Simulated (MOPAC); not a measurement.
# C10H8 (naphthalene) at PM6-DH+

Aim: the vertical ionisation energy of C10H8 (naphthalene) at PM6-DH+, from 2 runs. 

The calculation is run with MOPAC 23.2.5.

2 further runs of the same task are left out: 2 set aside as unsound or not needed.

### Step 1. Starting point

C10H8: 18 atoms, total charge 0, spin state singlet. SMILES: `c1ccc2ccccc2c1`. Geometry: optimised at PM6-DH+.

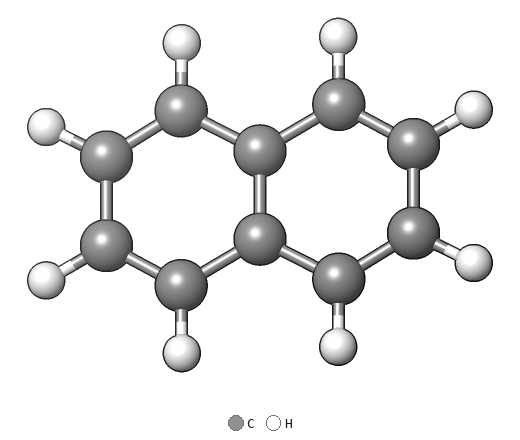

Viewed from a chosen angle; carbon grey, hydrogen white.

### Step 2. Vibrational wavenumbers at PM6-DH+

c10h8.mop

```
THERMO FORCE PM6-DH+ AUX(PRECISION=6) THREADS=1
frequencies of C10H8
c1ccc2ccccc2c1
C      1.516017 1    -1.994030 1     0.386772 1
C      2.193385 1    -1.150172 1    -0.542063 1
C      1.621154 1     0.025610 1    -0.957476 1
C      0.337152 1     0.420482 1    -0.463478 1
C     -0.283751 1     1.641336 1    -0.878708 1
C     -1.515579 1     1.995432 1    -0.388946 1
C     -2.192923 1     1.151554 1     0.539756 1
C     -1.621058 1    -0.024689 1     0.954578 1
C     -0.337101 1    -0.419493 1     0.460599 1
C      0.283757 1    -1.640472 1     0.875757 1
H      1.995951 1    -2.920734 1     0.697080 1
H      3.169602 1    -1.458601 1    -0.912482 1
H      2.130270 1     0.676165 1    -1.666755 1
H      0.240965 1     2.278844 1    -1.588464 1
H     -1.995589 1     2.922053 1    -0.699275 1
H     -3.169234 1     1.459864 1     0.910133 1
H     -2.130648 1    -0.675745 1     1.663001 1
H     -0.241481 1    -2.278531 1     1.584576 1
```

Run with:

```sh
$ mopac c10h8.mop
```

c10h8.out:

```text
MOPAC v23.2.5
PM6-DH+ CALCULATION RESULTS
[...]
           Empirical Formula: C10 H8  =    18 atoms
      MOLECULAR POINT GROUP   :   D2h
[...]
 DIPOLE           X         Y         Z       TOTAL
 POINT-CHG.     0.000    -0.000    -0.002     0.002
 HYBRID        -0.000    -0.000    -0.000     0.000
 SUM            0.000    -0.000    -0.002     0.002
          GRADIENT NORM =   0.14855
[...]
          ZERO POINT ENERGY      87.059 KCAL/MOL
[...]
 FREQUENCY           149.42         C  6 -- C  7         +12.5% (169.3%)      0.0%
[...]
 FREQUENCY           155.19         C  2 -- C  3         +10.0% (154.3%)      0.0%
[...]
 FREQUENCY          2756.70         C  2 -- H 12         +12.9% ( 36.3%)    100.0%
[...]
 FREQUENCY          2759.20         C  5 -- H 14         +17.0% ( 41.6%)    100.0%
[...]
 FREQUENCY          2764.07         C  7 -- H 16         +17.7% ( 42.5%)    100.0%
[...]
 FREQUENCY          2769.30         C  7 -- H 16         +14.0% ( 37.8%)    100.0%
[...]
   TEMP. (K)   PARTITION FUNCTION   H.O.F.    ENTHALPY  HEAT CAPACITY ENTROPY
                                   KCAL/MOL   CAL/MOLE    CAL/K/MOL  CAL/K/MOL
 298.00  VIB.     0.1283D+02                  2722.3554    23.6528    14.2066
         ROT.     0.1185D+06                   888.2803     2.9808    26.1973
         INT.     0.1521D+07                  3610.6357    26.6336    40.4039
         TRA.     0.1403D+28                  1480.4672     4.9680    40.4556
         TOT.                       37.901    5091.1028    31.6016    80.8595
 200.00  VIB.     0.3335D+01                   944.1240    12.8093     7.1144
         ROT.     0.6517D+05                   596.1613     2.9808    25.0086
[...]
           FORCE CONSTANT IN CARTESIAN COORDINATES (Millidynes/A)
    ATOM   CHEMICAL       X               Y               Z
   NUMBER   SYMBOL  FORCE CONSTANT  FORCE CONSTANT  FORCE CONSTANT
      1       C        9.591156       10.609636        2.188654
      2       C        9.591133       10.609659        2.188654
      3       C        9.445961       10.751737        2.194313
      4       C       10.487737       10.676399        2.354461
      5       C        9.445986       10.751712        2.194313
      6       C        9.591156       10.609636        2.188654
      7       C        9.591133       10.609659        2.188654
      8       C        9.445961       10.751737        2.194313
      9       C       10.487737       10.676399        2.354461
     10       C        9.445986       10.751712        2.194313
[...]
 * JOB ENDED NORMALLY *
[...]
```

Wall time 0.22 s (1 thread of Arm Neoverse V1, shared host).

### Step 3. The doublet cation: the energy at PM6-DH+

input.mop

```
PM6-DH+ UHF 1SCF DISP CHARGE=1 DOUBLET AUX(PRECISION=9) THREADS=1


C      1.516017 1    -1.994030 1     0.386772 1
C      2.193385 1    -1.150172 1    -0.542063 1
C      1.621154 1     0.025610 1    -0.957476 1
C      0.337152 1     0.420482 1    -0.463478 1
C     -0.283751 1     1.641336 1    -0.878708 1
C     -1.515579 1     1.995432 1    -0.388946 1
C     -2.192923 1     1.151554 1     0.539756 1
C     -1.621058 1    -0.024689 1     0.954578 1
C     -0.337101 1    -0.419493 1     0.460599 1
C      0.283757 1    -1.640472 1     0.875757 1
H      1.995951 1    -2.920734 1     0.697080 1
H      3.169602 1    -1.458601 1    -0.912482 1
H      2.130270 1     0.676165 1    -1.666755 1
H      0.240965 1     2.278844 1    -1.588464 1
H     -1.995589 1     2.922053 1    -0.699275 1
H     -3.169234 1     1.459864 1     0.910133 1
H     -2.130648 1    -0.675745 1     1.663001 1
H     -0.241481 1    -2.278531 1     1.584576 1
```

Run with:

```sh
$ mopac input.mop
```

input.out:

```text
MOPAC v23.2.5
PM6-DH+ CALCULATION RESULTS
[...]
           Empirical Formula: C10 H8  =    18 atoms
      MOLECULAR POINT GROUP   :   D2h
[...]
     SCF FIELD WAS ACHIEVED
[...]
                              SUM =        233.36634 KCAL/MOL = FINAL HEAT OF FORMATION
          TOTAL ENERGY            =      -1323.95700 EV
          ELECTRONIC ENERGY       =      -6835.64902 EV
          CORE-CORE REPULSION     =       5511.69202 EV
          COSMO AREA              =        167.10 SQUARE ANGSTROMS
          COSMO VOLUME            =        166.41 CUBIC ANGSTROMS
          IONIZATION POTENTIAL    =         14.167988 EV
          ALPHA SOMO LUMO (EV)    =        -14.168 -5.733
          BETA  SOMO LUMO (EV)    =        -14.458 -8.040
          NO. OF ALPHA ELECTRONS  =         24
          NO. OF BETA  ELECTRONS  =         23
          MOLECULAR WEIGHT        =        128.1732         POINT GROUP:  D2h
[...]
                             CARTESIAN COORDINATES
   1    C        1.516017000    -1.994030000     0.386772000
   2    C        2.193385000    -1.150172000    -0.542063000
   3    C        1.621154000     0.025610000    -0.957476000
   4    C        0.337152000     0.420482000    -0.463478000
   5    C       -0.283751000     1.641336000    -0.878708000
   6    C       -1.515579000     1.995432000    -0.388946000
   7    C       -2.192923000     1.151554000     0.539756000
   8    C       -1.621058000    -0.024689000     0.954578000
   9    C       -0.337101000    -0.419493000     0.460599000
  10    C        0.283757000    -1.640472000     0.875757000
  11    H        1.995951000    -2.920734000     0.697080000
  12    H        3.169602000    -1.458601000    -0.912482000
  13    H        2.130270000     0.676165000    -1.666755000
[...]
              NET ATOMIC CHARGES AND DIPOLE CONTRIBUTIONS
  ATOM NO.   TYPE          CHARGE      No. of ELECS.   s-Pop       p-Pop
    1          C          -0.095573        4.0956     1.12212     2.97345
    2          C          -0.095642        4.0956     1.12210     2.97354
    3          C           0.010964        3.9890     1.12794     2.86109
    4          C          -0.077809        4.0778     1.08706     2.99075
    5          C           0.010991        3.9890     1.12795     2.86106
    6          C          -0.095608        4.0956     1.12210     2.97351
    7          C          -0.095665        4.0957     1.12211     2.97356
    8          C           0.011009        3.9890     1.12795     2.86104
    9          C          -0.077810        4.0778     1.08706     2.99075
   10          C           0.010946        3.9891     1.12795     2.86110
   11          H           0.193499        0.8065     0.80650
   12          H           0.193502        0.8065     0.80650
[...]
 DIPOLE           X         Y         Z       TOTAL
 POINT-CHG.    -0.001    -0.001    -0.002     0.002
 HYBRID         0.000     0.000     0.000     0.000
 SUM           -0.001    -0.001    -0.001     0.002
[...]
 * JOB ENDED NORMALLY *
[...]
```

Run time: 0.04 s. Hardware: 1 thread of Arm Neoverse V1, shared host.

### Step 4. Results

At PM6-DH+:

| quantity | value |
| --- | --- |
| run 2, PM6-DH+: heat of formation | 37.9 kcal/mol |
| run 2, PM6-DH+: lowest harmonic wavenumber | 149 cm⁻¹ |
| run 2, PM6-DH+: highest harmonic wavenumber | 2769 cm⁻¹ |
| run 2, PM6-DH+: zero-point energy | 364.3 kJ/mol |
| doublet cation: total energy | -48.65452 Eh |
| doublet cation: HOMO energy (over α and β) | -14.17 eV |
| doublet cation: LUMO energy (over α and β) | -8.04 eV |
| doublet cation: dispersion energy | -9.12 kJ/mol |
| doublet cation: heat of formation | 233.4 kcal/mol |
| doublet cation: ⟨S²⟩ | 0.834 |
| vertical ionisation energy (to the doublet cation) | 8.476 eV |

What this shows: Removing an electron at fixed nuclei costs 8.48 eV (195 kcal/mol). All 48 modes (run 2, PM6-DH+) are real, so the shape is a minimum at this level.
